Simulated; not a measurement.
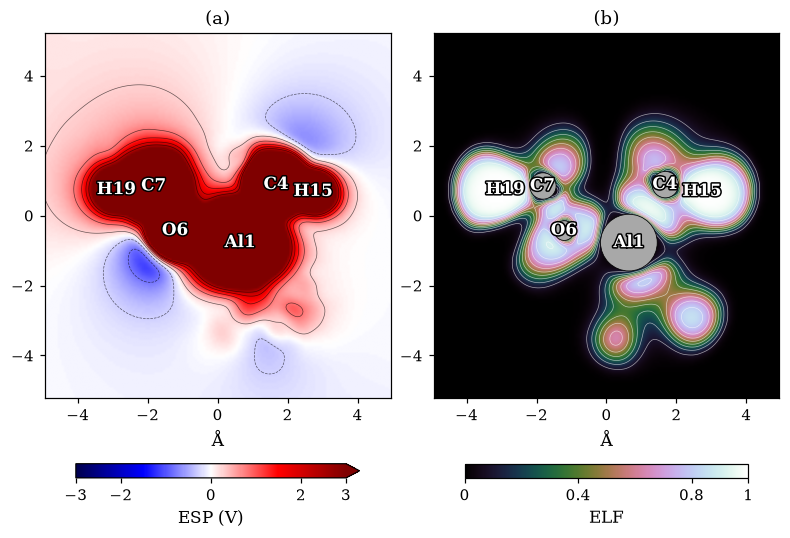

Figure. C₄H₁₃AlO. (a) electrostatic potential; (b) ELF on the plane of atoms Al1, O6 and C7. Grey discs cover the atomic cores in the ELF map.

A transition-state structure; geometry: PBE0-D4/def2-TZVP.

Level of theory: RKS PBE0-D4/def2-TZVPP.

Input

```
crystal:
  periodic: [false, false, false]
  atoms:
    - {symbol: Al, position_ang: [-0.239686, 0.479099, -0.219882]}
    - {symbol: C, position_ang: [1.792439, 0.617509, 0.444916]}
    - {symbol: C, position_ang: [-0.503670, 1.558472, -1.824408]}
    - {symbol: C, position_ang: [-1.478572, 0.503443, 1.296721]}
    - {symbol: H, position_ang: [1.190494, -0.616886, -0.102332]}
    - {symbol: O, position_ang: [0.340873, -1.265641, -0.613680]}
    - {symbol: C, position_ang: [-0.037216, -2.442028, 0.071415]}
    - {symbol: H, position_ang: [2.208177, 0.144570, 1.339225]}
    - {symbol: H, position_ang: [2.595909, 0.783284, -0.276379]}
    - {symbol: H, position_ang: [1.489269, 1.621256, 0.784337]}
    - {symbol: H, position_ang: [-1.453674, 1.315665, -2.312400]}
    - {symbol: H, position_ang: [0.288983, 1.402961, -2.561729]}
    - {symbol: H, position_ang: [-0.532830, 2.628649, -1.594588]}
    - {symbol: H, position_ang: [-2.458358, 0.098668, 1.020215]}
    - {symbol: H, position_ang: [-1.654389, 1.525686, 1.647886]}
    - {symbol: H, position_ang: [-1.120984, -0.073702, 2.154897]}
    - {symbol: H, position_ang: [-1.075710, -2.686022, -0.163279]}
    - {symbol: H, position_ang: [0.051087, -2.323722, 1.156990]}
    - {symbol: H, position_ang: [0.598059, -3.271261, -0.247725]}
basis:
  gaussian: {orbitals: def2-TZVPP}
hamiltonian: {xc: pbe0, dispersion: d4}
output: {orbitals: {seedname: orbitals}}
```

Command:

```sh
dft run in.yaml --threads 4 --pin off --events-out ev --progress --plain --max-ram 46080MiB --backend cuda --devices 0, --max-vram 37GiB
```

**Interpret the plot.**

- Atoms in the plane: Al, C, O and H.
- C–O (1.41 Å): the ELF peaks at about 0.85 between the atoms: a polar covalent bond.
- Al–O (1.88 Å): the ELF peaks at about 0.90 in the valence shell of O, 0.6 Å from its nucleus, and is about 0.50 at the midpoint.
- C–Al (1.96 Å): the ELF peaks at about 0.95 between the atoms: a shared but strongly polarised pair.
- C–H (1.09 Å): the ELF climbs to about 1 towards the hydrogen, as it does in any bond to H (a covalent bond by its length).
- The ELF also peaks beside O6, away from the bonds: lone-pair regions.
- Outside the dense part of the molecule the potential is most negative (−1.1 V) near O6.

The PBE0-D4/def2-TZVPP run behind this (19 atoms in its input) took 1.6 s (wall time) on one NVIDIA H100 GPU, with 4 threads of AMD EPYC 7R13. The host and GPU were shared, and the program was a development build.
